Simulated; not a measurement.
# As3Ru: one candidate of a structure search

Aim: relax a trial structure of As3Ru and see where it ends.

Method: DFT PBE, scalar-relativistic, plane waves, PAW.

## Step 1: The starting structure

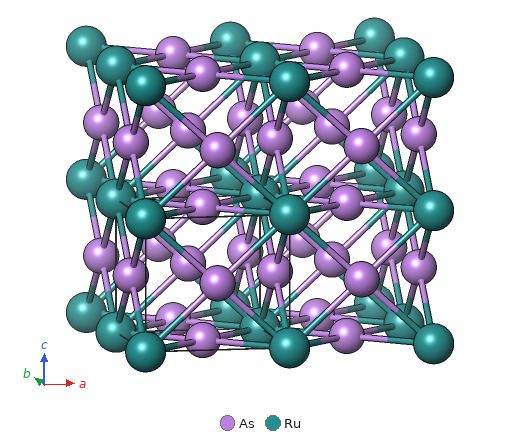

The starting structure, seen slightly off an axis (arsenic purple, ruthenium teal). 2×2×2 cells are drawn. Atoms on the faces are drawn again on the opposite ones.

Coordinates:

```
CELL_PARAMETERS angstrom
4.28912 0.00000 0.00000
0.00000 4.28912 0.00000
0.00000 0.00000 3.92028
ATOMIC_POSITIONS crystal
As 0.00000 0.50000 0.50000
As 0.50000 0.00000 0.50000
As 0.50000 0.50000 0.00000
Ru 0.00000 0.00000 0.00000
```

A structure generator made this guess: species swapped into a database cell of SnPd3 (P4/mmm, No. 123), with Ru on the Sn sites and As on the Pd sites. The dimensions are guesses.

## Step 2: The guess as it stands, on a coarse mesh

The input, input.yaml:

```yaml
crystal:
  lattice:
    - [4.28912114, 0.0, 0.0]
    - [0.0, 4.28912114, 0.0]
    - [0.0, 0.0, 3.92027766]
  atoms:
    - { symbol: As, position: [0.0, 0.5, 0.5] }
    - { symbol: As, position: [0.5, 0.0, 0.5] }
    - { symbol: As, position: [0.5, 0.5, 0.0] }
    - { symbol: Ru, position: [0.0, 0.0, 0.0] }
basis:
  ecutwfc: 420
kpoints:
  mp_grid: { grid: [4, 4, 4] }
hamiltonian:
  xc: pbe
scf:
  occupations: { method: gaussian, width: 0.1 }
  lower_state_search: "off"
output:
  forces: true
  stress: true
  eigenvalues: true
```

Run with:

```bash
$ dft run input.yaml --threads 1 --pin off --max-ram 2560MiB --backend cpu --events-out ev --progress --plain --runs-dir out
```

The program printed, shortened:

```text
[...]
SCF converged after 7 iterations
Free energy (F): -20445.203945 eV
[...]
E sigma→0 (E₀):  -20445.198884 eV
Entropy (-TS):   -0.010122 eV (-2.530 meV/atom)
Fermi energy:    14.054798 eV
[...]
--- Forces (eV/Å), atoms counted from 1 ---
  atom   1  As    -0.00000000     0.00000000     0.00000000
  atom   2  As     0.00000000    -0.00000000     0.00000000
  atom   3  As    -0.00000000     0.00000000     0.00000000
  atom   4  Ru     0.00000000     0.00000000     0.00000000
[...]
--- Stress (GPa, compression-positive) ---
       -7.183443       0.000000       0.000000
        0.000000      -7.183443       0.000000
        0.000000       0.000000      -3.997111
  P = ⅓ Tr σ = -6.1213 GPa (-61.213 kbar)
--- Band table (eV; the first three rows and the last of 18) ---
[...]
```

Wall time 1.5 s (1 thread of Intel Xeon Platinum 8488C (Sapphire Rapids), shared host); peak memory 0.41 GiB.

From the probe: pressure -6.1 GPa, largest force 0.00 eV/Å, gap on this mesh none (metal). A cheap, loose relaxation comes first.

[end of part 1 of 3]
